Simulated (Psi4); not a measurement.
# H2MgS (SMILES [MgH][SH]) at ACPF/6-31+G(d,p) (Cartesian functions)

Aim: the energy difference between two shapes of H2MgS at ACPF/6-31+G** (Cartesian functions), from 2 runs. 

Program for the calculation: Psi4 1.11.

## (1) The molecule

H2MgS: 4 atoms, total charge 0, spin state singlet. As SMILES, `[MgH][SH]`. The coordinates come from a PBE0-D4/def2-TZVP relaxation.

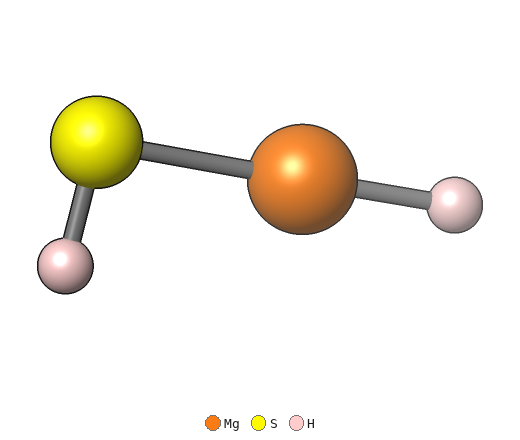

The structure, seen from a chosen angle (magnesium orange, sulfur yellow, hydrogen pink).

## (2) A single-point energy at ACPF/6-31+G(d,p) (Cartesian functions)

Contents of h2mgs.py:

```python
import psi4

psi4.set_memory(1600000000)
psi4.set_num_threads(1)
psi4.set_output_file('output.dat', False)

geom = psi4.geometry("""
Mg    -0.036000    -0.777000     0.271800
S     -0.566100     1.000300    -1.081300
H      0.342700    -2.097900     1.261800
H      0.314900     1.814400    -0.472700
""")

psi4.set_options({
    'basis': '6-31+G**',
    'reference': 'rhf',
    'scf_type': 'pk',
    'freeze_core': True,
})

energy_value = psi4.energy('acpf', molecule=geom)
print(f'total energy {energy_value:.8f} hartree = {energy_value * 27.211386:.5f} eV')
```

On the command line:

```
python h2mgs.py
```

output.dat:

```text
Psi4 1.11 release

   => Loading Basis Set <=

    Name: 6-31+G**
    Role: ORBITAL
    Keyword: BASIS

         ---------------------------------------------------------
                                   SCF
                              RHF Reference
                        1 Threads,   1525 MiB Core
         ---------------------------------------------------------

  ==> Geometry <==

    Molecular point group: c1
    Full point group: C1

    Geometry (in Angstrom), charge = 0, multiplicity = 1:

       Center              X                  Y                   Z               Mass
    ------------   -----------------  -----------------  -----------------  -----------------
         MG           0.279667294863    -1.002270736449     0.741968922686    23.985041697000
         S           -0.250432705137     0.775029263551    -0.611131077314    31.972071174400
         H            0.658367294863    -2.323170736449     1.731968922686     1.007825032230
         H            0.630567294863     1.589129263551    -0.002531077314     1.007825032230

  Running in c1 symmetry.

  Rotational constants: A =      9.58076  B =      0.20456  C =      0.20028 [cm^-1]
  Rotational constants: A = 287223.88552  B =   6132.44049  C =   6004.24550 [MHz]
  Nuclear repulsion =   58.881205300448080

  Charge       = 0
  Multiplicity = 1
  Electrons    = 30
  Nalpha       = 15
  Nbeta        = 15

  ==> Algorithm <==

  SCF Algorithm Type is PK.
  DIIS enabled.
  MOM disabled.
  Fractional occupation disabled.
  Guess Type is SAD.
  Energy threshold   = 1.00e-08
  Density threshold  = 1.00e-08
  Integral threshold = 1.00e-12

  ==> Primary Basis <==

  Basis Set: 6-31+G**
    Blend: 6-31+G**
    Number of shells: 26
    Number of basis functions: 56
    Number of Cartesian functions: 56
    Spherical Harmonics?: false
    Max angular momentum: 2

  ==> Integral Setup <==

[... 44 lines left out ...]
   @RHF iter SAD:  -597.61205072105463   -5.97612e+02   0.00000e+00
[... 1 line left out ...]
   @RHF iter   2:  -598.29662638551258   -4.42920e-02   1.75632e-03 ADIIS/DIIS
[... 1 line left out ...]
   @RHF iter   4:  -598.30257674744280   -2.93516e-04   6.27990e-05 DIIS
[... 1 line left out ...]
   @RHF iter   6:  -598.30259888373098   -9.94337e-07   3.20683e-06 DIIS
[... 1 line left out ...]
   @RHF iter   8:  -598.30259896579685   -3.08216e-09   8.78152e-08 DIIS
[... 1 line left out ...]
   @RHF iter  10:  -598.30259896586165   -2.61480e-12   4.34910e-09 DIIS
[... 23 lines left out ...]
    Final Occupation by Irrep:
[... 9 lines left out ...]
    Nuclear Repulsion Energy =             58.8812053004480802
[... 1 line left out ...]
    Two-Electron Energy =                 291.0587835959213976
[... 15 lines left out ...]
 Dipole X            :         -0.8626952            1.2056809            0.3429857
[... 1 line left out ...]
 Dipole Z            :         -1.1415098            1.6156548            0.4741449
[... 78 lines left out ...]
        Use frozen natural orbitals?           no
[... 1 line left out ...]
        e_convergence:                  1.000e-06
[... 6 lines left out ...]
  ==> Memory <==

        available memory =                           1525.88 mb
        minimum memory requirements for QCISD =         0.99 mb
        (T) algorithm:                                  0.69 mb (low-memory)
        memory requirements for QCISD(T) =              0.69 mb

  ==> Define tiling <==

        v(ab,cd) diagrams will be evaluated in   1 blocks.
        v(ab,ci) diagrams will be evaluated in   1 blocks over ov2.
        v(ab,ci) diagrams will be evaluated in   1 blocks over ov.

  Allocate cpu memory (     6.65 mb).....done.
  Initialize cpu memory..................done.

  Begin ACPF iterations

   Iter  DIIS          Energy       d(Energy)          |d(T)|     time
      0   0 1   -0.1637378779   -0.1637378779    0.2430843166        0
      1   1 1   -0.1820369959   -0.0182991180    0.0500632029        0
      2   2 1   -0.1889638224   -0.0069268265    0.0198612643        0
[... 11 lines of this table left out ...]
     14   8 7   -0.1902900072   -0.0000000000    0.0000000944        0

  ACPF iterations converged!

  ACPF variational energy:      -0.190290007193
  ACPF transition energy:       -0.190290006881

        OS SCS-MP2 correlation energy:          -0.156154828753
        SS SCS-MP2 correlation energy:          -0.011202951314
        SCS-MP2 correlation energy:             -0.167357780067
      * SCS-MP2 total energy:                 -598.469956745928

        OS MP2 correlation energy:              -0.130129023961
        SS MP2 correlation energy:              -0.033608853941
        MP2 correlation energy:                 -0.163737877901
      * MP2 total energy:                     -598.466336843763

        OS ACPF correlation energy:             -0.157359303572
        SS ACPF correlation energy:             -0.032930703309
        ACPF correlation energy:                -0.190290007193
      * ACPF total energy:                    -598.492888973055

  Total time for ACPF iterations:       0.07 s (user)
                                        0.10 s (system)
                                           1 s (total)

  Time per iteration:                   0.01 s (user)
                                        0.01 s (system)
                                        0.07 s (total)

	total time  =          1 seconds =       0.02 minutes
```

The script printed:

```text
total energy -598.49288897 hartree = -16285.82102 eV
```

Wall time 3.3 s (1 thread of Intel Xeon Platinum 8488C (Sapphire Rapids), shared host); peak memory 0.25 GiB.

## (3) The distorted shape, same level

Contents of input.in:

```
memory 1600 mb

molecule {
  0 1
  Mg    -0.04189712    -1.46528230     0.53898202
  S     -1.01746634     1.88382073    -2.02450328
  H      0.63424500    -3.88822111     2.38193931
  H      0.58217738     3.41523588    -0.90537346
  units au
}

set globals {
  reference rhf
  scf_type pk
  freeze_core true
}

energy('acpf/6-31+G**')
print_variables()
```

On the command line:

```
psi4 -n 1 input.in input.out
```

input.out:

```text
Psi4 1.11 release

   => Loading Basis Set <=

    Name: 6-31+G**
    Role: ORBITAL
    Keyword: BASIS

         ---------------------------------------------------------
                                   SCF
                              RHF Reference
                        1 Threads,   1525 MiB Core
         ---------------------------------------------------------

  ==> Geometry <==

    Molecular point group: c1
    Full point group: C1

    Geometry (in Bohr), charge = 0, multiplicity = 1:

       Center              X                  Y                   Z               Mass
    ------------   -----------------  -----------------  -----------------  -----------------
         MG           0.515424419455    -1.889759343962     1.406836753224    23.985041697000
         S           -0.460144800545     1.459343686038    -1.156648546776    31.972071174400
         H            1.191566539455    -4.312698153962     3.249794043224     1.007825032230
         H            1.139498919455     2.990758836038    -0.037518726776     1.007825032230

  Running in c1 symmetry.

  Rotational constants: A =     10.07565  B =      0.20595  C =      0.20183 [cm^-1]
  Rotational constants: A = 302060.44401  B =   6174.25437  C =   6050.58460 [MHz]
  Nuclear repulsion =   59.262702331234372

  Charge       = 0
  Multiplicity = 1
  Electrons    = 30
  Nalpha       = 15
  Nbeta        = 15

  ==> Algorithm <==

  SCF Algorithm Type is PK.
  DIIS enabled.
  MOM disabled.
  Fractional occupation disabled.
  Guess Type is SAD.
  Energy threshold   = 1.00e-08
  Density threshold  = 1.00e-08
  Integral threshold = 1.00e-12

  ==> Primary Basis <==

  Basis Set: 6-31+G**
    Blend: 6-31+G**
    Number of shells: 26
    Number of basis functions: 56
    Number of Cartesian functions: 56
    Spherical Harmonics?: false
    Max angular momentum: 2

  ==> Integral Setup <==

[... 44 lines left out ...]
   @RHF iter SAD:  -597.64034445525920   -5.97640e+02   0.00000e+00
[... 2 lines left out ...]
   @RHF iter   3:  -598.30158388583015   -5.31018e-03   2.49314e-04 ADIIS/DIIS
[... 2 lines left out ...]
   @RHF iter   6:  -598.30190225347428   -9.37088e-07   3.09865e-06 DIIS
[... 2 lines left out ...]
   @RHF iter   9:  -598.30190232965401   -5.87761e-11   1.66932e-08 DIIS
[... 24 lines left out ...]
    Final Occupation by Irrep:
[... 10 lines left out ...]
    One-Electron Energy =                -949.0421691050960362
[... 16 lines left out ...]
 Dipole X            :         -0.8018247            1.1538417            0.3520170
[... 22 lines left out ...]
 OEINTS: Overlap, kinetic, potential, dipole, and quadrupole integrals
[... 59 lines left out ...]
        e_convergence:                  1.000e-06
[... 34 lines left out ...]
  ACPF transition energy:       -0.190049726255
[... 3 lines left out ...]
        SCS-MP2 correlation energy:             -0.167277388675
[... 3 lines left out ...]
        SS MP2 correlation energy:              -0.033648713299
[... 3 lines left out ...]
        OS ACPF correlation energy:             -0.157023543365
[... 2 lines left out ...]
      * ACPF total energy:                    -598.491952056049
[... 5 lines left out ...]
  Time per iteration:                   0.01 s (user)
                                        0.01 s (system)
                                        0.07 s (total)

	total time  =          1 seconds =       0.02 minutes

  Variable Map:
  ----------------------------------------------------------------------------
  "ACPF CORRELATION ENERGY"               =>      -0.190049726394
  "ACPF DOUBLES ENERGY"                   =>      -0.190049726255
  "ACPF OPPOSITE-SPIN CORRELATION ENERGY" =>      -0.157023543365
  "ACPF SAME-SPIN CORRELATION ENERGY"     =>      -0.033026182890
  "ACPF SINGLES ENERGY"                   =>       0.000000000000
  "ACPF TOTAL ENERGY"                     =>    -598.491952056049
  "CURRENT CORRELATION ENERGY"            =>      -0.190049726394
  "CURRENT ENERGY"                        =>    -598.491952056049
  "CURRENT REFERENCE ENERGY"              =>    -598.301902329656
  "DD SOLVATION ENERGY"                   =>       0.000000000000
  "HF KINETIC ENERGY"                     =>     598.196278464157
  "HF POTENTIAL ENERGY"                   =>   -1196.498180793812
  "HF TOTAL ENERGY"                       =>    -598.301902329656
  "HF VIRIAL RATIO"                       =>       2.000176570583
  "MP2 CORRELATION ENERGY"                =>      -0.163699672389
  "MP2 DOUBLES ENERGY"                    =>      -0.163699672389
  "MP2 OPPOSITE-SPIN CORRELATION ENERGY"  =>      -0.130050959091
  "MP2 SAME-SPIN CORRELATION ENERGY"      =>      -0.033648713299
  "MP2 SINGLES ENERGY"                    =>       0.000000000000
  "MP2 TOTAL ENERGY"                      =>    -598.465602002045
  "NUCLEAR REPULSION ENERGY"              =>      59.262702331234
  "ONE-ELECTRON ENERGY"                   =>    -949.042169105096
  "PCM POLARIZATION ENERGY"               =>       0.000000000000
  "PE ENERGY"                             =>       0.000000000000
  "SCF ITERATION ENERGY"                  =>    -598.301902329656
  "SCF ITERATIONS"                        =>      10.000000000000
  "SCF TOTAL ENERGY"                      =>    -598.301902329656
  "TWO-ELECTRON ENERGY"                   =>     291.477564444206

  Array Variable Map:
  ----------------------------------------------------------------------------
  "CURRENT DIPOLE"                        =>       0.352017016119 ... 0.493036750952 1 by 3
  "SCF DIPOLE"                            =>       0.352017016119 ... 0.493036750952 1 by 3
  "SCF TOTAL ENERGIES"                    =>    -597.640344455259 ... -598.301902329656 1 by 11

    Psi4 run time: 0:00:05.00
```

Wall time 6 s (1 thread of Intel Xeon Platinum 8488C (Sapphire Rapids), shared host); peak memory 0.25 GiB.

## (4) What came out

Level: ACPF/6-31+G** (Cartesian functions), 10 core orbitals frozen.

| quantity | value |
| --- | --- |
| first shape: total energy | -598.49289 Eh |
| first shape: HOMO energy (Hartree–Fock orbitals) | -9.79 eV |
| first shape: LUMO energy (Hartree–Fock orbitals) | 0.47 eV |
| first shape: HOMO–LUMO gap (Hartree–Fock orbitals) | 10.26 eV |
| first shape: correlation energy (10 core orbitals frozen) | -190.3 mEh |
| distorted shape: total energy | -598.49195 Eh |
| distorted shape: HOMO energy (Hartree–Fock orbitals) | -9.77 eV |
| distorted shape: LUMO energy (Hartree–Fock orbitals) | 0.48 eV |
| distorted shape: HOMO–LUMO gap (Hartree–Fock orbitals) | 10.25 eV |
| distorted shape: correlation energy (10 core orbitals frozen) | -190.0 mEh |
| energy change with the atoms displaced | 0.025 eV |

What this shows: With the atoms displaced the energy rises by 0.03 eV (2.5 kJ/mol). The first shape isn't relaxed at this level, so the change isn't measured from a minimum.
